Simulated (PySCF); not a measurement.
## Electronic structure of C5H10OS2 (SMILES CSCSCC(C)=O) in real space

```csv
atom,x (Å),y (Å),z (Å)
C,-3.4400,0.4284,0.0702
S,-2.0416,0.7797,1.1694
C,-0.9976,-0.6364,0.7332
S,-0.3148,-0.5334,-0.9497
C,0.9133,0.7894,-0.6561
C,2.0470,0.1059,0.0683
C,3.0639,-0.5380,-0.8316
O,2.0769,0.0355,1.2721
H,-3.9545,-0.4662,0.4107
H,-3.0645,0.2964,-0.9413
H,-4.1044,1.2842,0.1172
H,-1.5828,-1.5512,0.7809
H,-0.1726,-0.6634,1.4426
H,1.1971,1.1743,-1.6320
H,0.4263,1.5537,-0.0497
H,3.6493,0.2414,-1.3171
H,3.7270,-1.1770,-0.2551
H,2.5633,-1.1170,-1.6044
```

Geometry: GFN2-xTB.

The calculation used PBE0/pcSseg-1, SCF density, in a methanol solvent model, non-relativistic in PySCF 2.14.0.

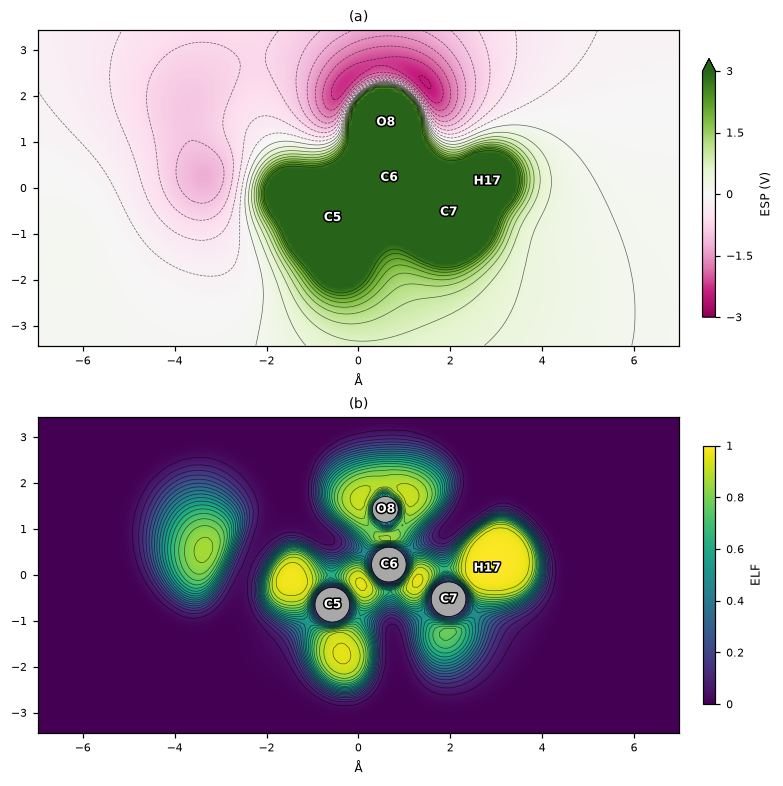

Figure 1. (a) electrostatic potential; (b) ELF on the plane of atoms C5, C6 and C7. Grey discs cover the atomic cores in the ELF map.

Q: What do the fields say about this system?

A: The section cuts through C, O and H sites.
C–O (1.21 Å): the ELF peaks at about 0.85 between the atoms; a multiple bond.
C–C (1.50 Å): the ELF peaks at about 0.95 between the atoms (a covalent bond).
C–H (1.09 Å): the ELF climbs to about 1 towards the hydrogen, as it does in any bond to H: a covalent bond by its length.
The ELF also peaks beside O8, away from the bonds: lone-pair regions.
In this plane, outside the dense part of the molecule, the potential is most negative (−2.5 V) near O8.

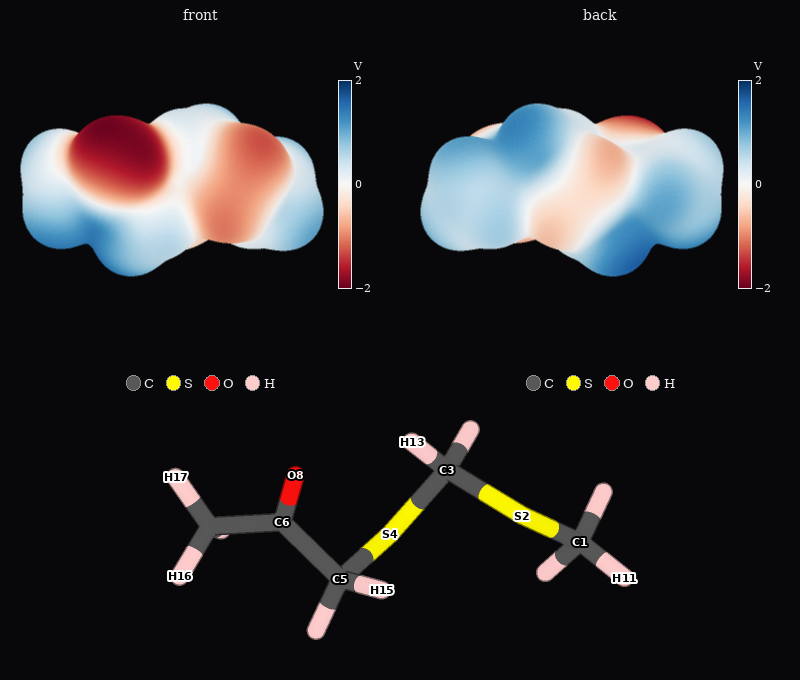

Figure 2. The molecular electrostatic potential painted on the density surface at 0.002 e/bohr³, seen from the front and from behind; red is negative and blue positive. The bare structure is drawn below in the same view.

Q: Which sites attract a positive test charge, and which a negative one?

A: A positive charge is drawn to the negative regions and a negative charge to the positive ones. The most negative region (about −1.9 V) lies over O8, the most positive (about +1.6 V) over H14. O8 is a likely acceptor of a hydrogen bond.

Q: What dipole moment does the calculation give?

A: Its dipole moment is 3.58 D.

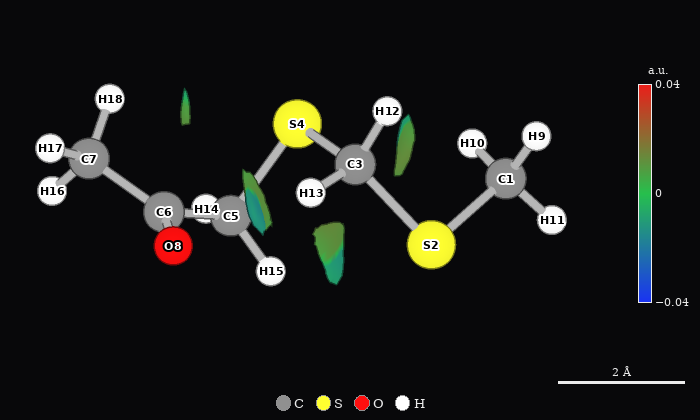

Figure 3. Non-covalent interaction (NCI) plot: the surface where the reduced density gradient is 0.5, for densities under 0.05 a.u., coloured by sign(λ₂)ρ; seen from one side.

Q: Identify the weak interactions.

A: Between H13 on one side and O8 on the other: a weak contact, attractive (blue-green) on one side and crowded (olive to red) on the other; near H10, C1 and S4: mostly steric crowding (olive to red); near H15, C5 and S2: mostly steric crowding (olive to red); near H18, C7 and S4: mostly steric crowding (olive to red).

The PBE0/pcSseg-1 NMR shielding run behind this (18 atoms in its input) took 64 s of wall time on one thread of Arm Neoverse N1, with a peak memory of 1 GiB. The host was shared, so the time is rough.
